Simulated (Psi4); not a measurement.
## HO: geometry relaxation (part 1 of 2)

- system: HO, multiplicity 2
- method: B3LYP/def2-SVP, UKS, dispersion D3(BJ) (Psi4 1.11)

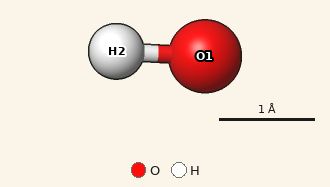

**Figure 1.** The input geometry (ball-and-stick view, seen at an oblique angle; atoms are numbered from 1 in the order of the input). Bond lengths as drawn: H–O 0.96 Å.

**Input file (ho.inp)**
```
memory 1.6 GB

molecule geom {
  0 2
  O
  H 1 r2

  r2 = 0.959747
  units angstrom
  symmetry c1
}

set globals {
  reference    uks
  geom_maxiter 50
}

e = optimize('b3lyp-d3bj/def2-SVP')
```

Launch command:
```bash
psi4 -i ho.inp -o ho.out -n 1
```

**What the program printed**
```
Psi4 1.11 release

gradient() will perform analytic gradient computation.

   => Loading Basis Set <=

    Name: DEF2-SVP
    Role: ORBITAL
    Keyword: BASIS

   => B3LYP-D3(BJ): Empirical Dispersion <=

        s6 =       1.000000
        s8 =       1.988900
        a1 =       0.398100
        a2 =       4.421100

         ---------------------------------------------------------
                                   SCF
                              UKS Reference
                        1 Threads,   1525 MiB Core
         ---------------------------------------------------------

  ==> Geometry <==

    Molecular point group: c1
    Full point group: C_inf_v

    Geometry (in Angstrom), charge = 0, multiplicity = 2:

       Center              X                  Y                   Z               Mass
    ------------   -----------------  -----------------  -----------------  -----------------
         O            0.000000000000     0.000000000000    -0.056888305709    15.994914619570
         H            0.000000000000     0.000000000000     0.902858694291     1.007825032230

  Running in c1 symmetry.

  Rotational constants: A = ************  B =     19.30344  C =     19.30344 [cm^-1]
  Rotational constants: A = ************  B = 578702.70241  C = 578702.70241 [MHz]
  Nuclear repulsion =    4.410972563977799

  Charge       = 0
  Multiplicity = 2
  Electrons    = 9
  Nalpha       = 5
  Nbeta        = 4

  ==> Algorithm <==

  SCF Algorithm Type is DF.
  DIIS enabled.
  MOM disabled.
  Fractional occupation disabled.
  Guess Type is SAD.
  Energy threshold   = 1.00e-08
  Density threshold  = 1.00e-08
  Integral threshold = 1.00e-12

  ==> Primary Basis <==

  Basis Set: DEF2-SVP
    Blend: DEF2-SVP
    Number of shells: 9
    Number of basis functions: 19
    Number of Cartesian functions: 20
    Spherical Harmonics?: true
    Max angular momentum: 2

  ==> DFT Potential <==

   => LibXC <=

    Version 7.1.2

   => Composite Functional: B3LYP-D3BJ2B <=

    B3LYP-d3bj2b Hyb-GGA Exchange-Correlation Functional

    Deriv               =              1
    GGA                 =           TRUE
    Meta                =          FALSE

    Exchange Hybrid     =           TRUE
    MP2 Hybrid          =          FALSE

   => Exchange Functionals <=

    0.0800   Slater exchange
    0.7200         Becke 88

   => Exact (HF) Exchange <=

    0.2000               HF

   => Correlation Functionals <=

    0.1900   Vosko, Wilk & Nusair (VWN5_RPA)
    0.8100   Lee, Yang & Parr

   => LibXC Density Thresholds  <==

    XC_HYB_GGA_XC_B3LYP:  1.00E-15

   => Molecular Quadrature <=

    Radial Scheme          =       TREUTLER
    Pruning Scheme         =           NONE
    Nuclear Scheme         =       TREUTLER

    Blocking Scheme        =         OCTREE
    BS radius alpha        =              1
    Pruning alpha          =              1
    Radial Points          =             75
    Spherical Points       =            302
    Total Points           =          44030
    Total Blocks           =            394
    Max Points             =            255
    Max Functions          =             19
    Weights Tolerance      =       1.00E-15

   => Loading Basis Set <=

    Name: (DEF2-SVP AUX)
    Role: JKFIT
    Keyword: DF_BASIS_SCF

  ==> Integral Setup <==

  DFHelper Memory: AOs need 0.000 GiB; user supplied 1.094 GiB.
  SCF_SUBTYPE=INCORE selected. In-core MEM_DF algorithm will be used.
  Using in-core AOs.

  ==> MemDFJK: Density-Fitted J/K Matrices <==

    J tasked:                   Yes
    K tasked:                   Yes
    wK tasked:                   No
    Memory [MiB]:              1119
    Algorithm:                 Core
    Schwarz Cutoff:           1E-12
    Mask sparsity (%):       0.0000
    Fitting Condition:        1E-10

   => Auxiliary Basis Set <=

  Basis Set: (DEF2-SVP AUX)
    Blend: DEF2-UNIVERSAL-JKFIT
    Number of shells: 31
    Number of basis functions: 95
    Number of Cartesian functions: 113
    Spherical Harmonics?: true
    Max angular momentum: 4

  Cached 100.0% of DFT collocation blocks in 0.024 [GiB].

  Minimum eigenvalue in the overlap matrix is 5.3553357607E-02.
  Reciprocal condition number of the overlap matrix is 1.7476366718E-02.
    Using symmetric orthogonalization.

  ==> Pre-Iterations <==

  SCF Guess: Superposition of Atomic Densities via on-the-fly atomic UHF (no occupation information).

   -------------------------
    Irrep   Nso     Nmo
   -------------------------
     A         19      19
   -------------------------
    Total      19      19
   -------------------------

  ==> Iterations <==

                           Total Energy        Delta E     RMS |[F,P]|

   @DF-UKS iter SAD:   -75.28886701969418   -7.52889e+01   0.00000e+00
   @DF-UKS iter   1:   -75.62437493352644   -3.35508e-01   1.70822e-02 DIIS/ADIIS
   @DF-UKS iter   2:   -75.61562775499985    8.74718e-03   1.92461e-02 DIIS/ADIIS
   @DF-UKS iter   3:   -75.66724215590685   -5.16144e-02   3.41300e-04 DIIS/ADIIS
   @DF-UKS iter   4:   -75.66727497086784   -3.28150e-05   8.71586e-05 DIIS
   @DF-UKS iter   5:   -75.66727725195393   -2.28109e-06   2.75616e-05 DIIS
   @DF-UKS iter   6:   -75.66727756517493   -3.13221e-07   5.26099e-06 DIIS
   @DF-UKS iter   7:   -75.66727757956886   -1.43939e-08   8.30092e-07 DIIS
   @DF-UKS iter   8:   -75.66727757985682   -2.87955e-10   1.09708e-07 DIIS
   @DF-UKS iter   9:   -75.66727757986214   -5.32907e-12   1.24018e-08 DIIS
   @DF-UKS iter  10:   -75.66727757986213    1.42109e-14   2.93619e-09 DIIS
  Energy and wave function converged.

  ==> Post-Iterations <==

   Electrons on quadrature grid:
      Nalpha   =    5.0000000312 ; deviation = 3.125e-08
      Nbeta    =    4.0000000347 ; deviation = 3.475e-08
      Ntotal   =    9.0000000660 ; deviation = 6.599e-08

   @Spin Contamination Metric:   1.763237468E-03
   @S^2 Expected:                7.500000000E-01
   @S^2 Observed:                7.517632375E-01
   @S   Expected:                5.000000000E-01
   @S   Observed:                5.000000000E-01

    Orbital Energies [Eh]
    ---------------------

    Alpha Occupied:

       1A    -19.190519     2A     -0.992919     3A     -0.464056
       4A     -0.403887     5A     -0.329005

    Alpha Virtual:

       6A      0.054698     7A      0.570790     8A      0.845242
       9A      0.874962    10A      0.894217    11A      1.026399
      12A      1.392330    13A      1.412103    14A      2.183080
      15A      2.565210    16A      2.566433    17A      2.903983
      18A      2.957138    19A      3.652497

    Beta Occupied:

       1A    -19.165175     2A     -0.923948     3A     -0.436891
       4A     -0.302251

    Beta Virtual:

       5A     -0.152798     6A      0.062440     7A      0.577924
       8A      0.897671     9A      0.910429    10A      0.946552
      11A      1.052068    12A      1.410688    13A      1.411256
      14A      2.200413    15A      2.646568    16A      2.657774
      17A      2.968854    18A      2.978597    19A      3.678794

    Final Occupation by Irrep:
              A
    DOCC [     4 ]
    SOCC [     1 ]
    NA   [     5 ]
    NB   [     4 ]

  @DF-UKS Final Energy:   -75.66727757986213

   => Energetics <=

    Nuclear Repulsion Energy =              4.4109725639777988
    One-Electron Energy =                -112.7716256703415354
    Two-Electron Energy =                  39.8968678633637523
    DFT Exchange-Correlation Energy =      -7.2032466030191928
    Empirical Dispersion Energy =          -0.0002457338429274
    VV10 Nonlocal Energy =                  0.0000000000000000
    Total Energy =                        -75.6672775798621160

  UHF NO Occupations:
  HONO-2 :    3  A 1.9997986
  HONO-1 :    4  A 1.9993910
  HONO-0 :    5  A 1.0000000
  LUNO+0 :    6  A 0.0006090
  LUNO+1 :    7  A 0.0002014
  LUNO+2 :    8  A 0.0000714
  LUNO+3 :    9  A 0.0000000

Computation Completed

Properties will be evaluated at   0.000000,   0.000000,   0.000000 [a0]

Properties computed using the SCF density matrix

 Multipole Moments:

 ------------------------------------------------------------------------------------
     Multipole            Electronic (a.u.)      Nuclear  (a.u.)        Total (a.u.)
 ------------------------------------------------------------------------------------

 L = 1.  Multiply by 2.5417464519 to convert [e a0] to [Debye]
 Dipole X            :          0.0000000            0.0000000            0.0000000
 Dipole Y            :          0.0000000            0.0000000            0.0000000
 Dipole Z            :         -0.1732129            0.8461291            0.6729163
 Magnitude           :                                                    0.6729163

 ------------------------------------------------------------------------------------

	total time  =          2 seconds =       0.03 minutes

         ------------------------------------------------------------
                                   SCF GRAD
         ------------------------------------------------------------

  ==> Geometry <==

    Molecular point group: c1
    Full point group: C_inf_v

    Geometry (in Angstrom), charge = 0, multiplicity = 2:

       Center              X                  Y                   Z               Mass
    ------------   -----------------  -----------------  -----------------  -----------------
         O            0.000000000000     0.000000000000    -0.056888305709    15.994914619570
         H            0.000000000000     0.000000000000     0.902858694291     1.007825032230

  Nuclear repulsion =    4.410972563977799

  ==> Basis Set <==

  Basis Set: DEF2-SVP
    Blend: DEF2-SVP
    Number of shells: 9
    Number of basis functions: 19
    Number of Cartesian functions: 20
    Spherical Harmonics?: true
    Max angular momentum: 2

  ==> DFJKGrad: Density-Fitted SCF Gradients <==

    Gradient:                    1
    J tasked:                  Yes
    K tasked:                  Yes
    wK tasked:                  No
    Integrals threads:           1
    Memory [MiB]:             1144
    Schwarz Cutoff:          1E-12
    Fitting Condition:       1E-10

   => Auxiliary Basis Set <=

  Basis Set: (DEF2-SVP AUX)
    Blend: DEF2-UNIVERSAL-JKFIT
    Number of shells: 31
    Number of basis functions: 95
    Number of Cartesian functions: 113
    Spherical Harmonics?: true
    Max angular momentum: 4

   => Molecular Quadrature <=

    Radial Scheme          =       TREUTLER
    Pruning Scheme         =           NONE
    Nuclear Scheme         =       TREUTLER

    Blocking Scheme        =         OCTREE
    BS radius alpha        =              1
    Pruning alpha          =              1
    Radial Points          =             75
    Spherical Points       =            302
    Total Points           =          44030
    Total Blocks           =            394
    Max Points             =            255
    Max Functions          =             19
    Weights Tolerance      =       1.00E-15

  -Total Gradient:
     Atom            X                  Y                   Z
    ------   -----------------  -----------------  -----------------
       1        0.000000000000    -0.000000000000     0.020855433141
       2        0.000000000000     0.000000000000    -0.020855990278

	total time  =          0 seconds =       0.00 minutes

    			-----------------------------------------

    			 OPTKING 3.0: for geometry optimizations

    			        with contributions from

    			-----------------------------------------

	                            ===> Fragment 1 <==

	 Z (Atomic Numbers)          Masses                          Geom
	       8.000000            15.994915          0.00000000  0.00000000 -0.10750332
	       1.000000             1.007825          0.00000000  0.00000000  1.70615566

	 - Coordinate -           - BOHR/RAD -       - ANG/DEG -
	 R(1,2)           =         1.813659           0.959747

	        --- Internal Coordinate Step in ANG or DEG, aJ/ANG or AJ/DEG ---
	-------------------------------------------------------------------------------
	           Coordinate      Previous         Force          Change          New
	           ----------      --------        ------          ------        ------
	               R(1,2)       0.95975        0.17182        0.01985       0.97959
	-------------------------------------------------------------------------------

	                                 ==> Convergence Check <==

	Measures of convergence in internal coordinates in au.

	Criteria marked as inactive (o), active & met (*), and active & unmet ( ).

	----------------------------------------------------------------------------------------------~
	   Step    Total Energy     Delta E     Max Force     RMS Force      Max Disp      RMS Disp   ~
	----------------------------------------------------------------------------------------------~
	  Convergence Criteria     1.00e-06 *    3.00e-04 *             o    1.20e-03 *             o~
	----------------------------------------------------------------------------------------------~
	     1     -75.66727758   -7.57e+01      2.09e-02      2.09e-02 o    3.75e-02      3.75e-02 o  ~
	----------------------------------------------------------------------------------------------

Next Geometry in Ang
	Fragment 1 (Ang)

	    O   0.0000000000   0.0000000000  -0.0668120115
	    H   0.0000000000   0.0000000000   0.9127824000

    Structure for next step:
    Molecular point group: c1
    Full point group: C_inf_v

    Geometry (in Angstrom), charge = 0, multiplicity = 2:

    O
    H             1          r2

    r2        =    0.9795944115

gradient() will perform analytic gradient computation.

  ==> Geometry <==

    Molecular point group: c1
    Full point group: C_inf_v

    Geometry (in Angstrom), charge = 0, multiplicity = 2:

       Center              X                  Y                   Z               Mass
    ------------   -----------------  -----------------  -----------------  -----------------
         O            0.000000000000     0.000000000000    -0.058064746597    15.994914619570
         H            0.000000000000     0.000000000000     0.921529664890     1.007825032230

  Running in c1 symmetry.

  Rotational constants: A = ************  B =     18.52916  C =     18.52916 [cm^-1]
  Rotational constants: A = ************  B = 555490.24832  C = 555490.24832 [MHz]
  Nuclear repulsion =    4.321602528269283

  Charge       = 0
  Multiplicity = 2
  Electrons    = 9
  Nalpha       = 5
  Nbeta        = 4

  ==> Algorithm <==

  SCF Algorithm Type is DF.
  DIIS enabled.
  MOM disabled.
  Fractional occupation disabled.
  Guess Type is READ.
  Energy threshold   = 1.00e-08
  Density threshold  = 1.00e-08
  Integral threshold = 1.00e-12

   => Molecular Quadrature <=

    Radial Scheme          =       TREUTLER
    Pruning Scheme         =           NONE
    Nuclear Scheme         =       TREUTLER

    Blocking Scheme        =         OCTREE
    BS radius alpha        =              1
    Pruning alpha          =              1
    Radial Points          =             75
    Spherical Points       =            302
    Total Points           =          44035
    Total Blocks           =            393
    Max Points             =            256
    Max Functions          =             19
    Weights Tolerance      =       1.00E-15

   => Loading Basis Set <=

    Name: DEF2-SVP
    Role: ORBITAL
    Keyword: BASIS

  Reading orbitals from file scr/ho.geom.11769.180.npy, no projection.

   => Auxiliary Basis Set <=

  Basis Set: (DEF2-SVP AUX)
    Blend: DEF2-UNIVERSAL-JKFIT
    Number of shells: 31
    Number of basis functions: 95
    Number of Cartesian functions: 113
    Spherical Harmonics?: true
    Max angular momentum: 4

  Cached 100.0% of DFT collocation blocks in 0.024 [GiB].

  Minimum eigenvalue in the overlap matrix is 5.5735903453E-02.
  Reciprocal condition number of the overlap matrix is 1.8301940231E-02.
    Using symmetric orthogonalization.

  ==> Pre-Iterations <==
```

The Psi4 run behind this (2 atoms in its input) needed 3.9 s (wall time) on one thread of AMD EPYC 9R45 (Zen 5). The host was shared with other jobs, which can slow a run.
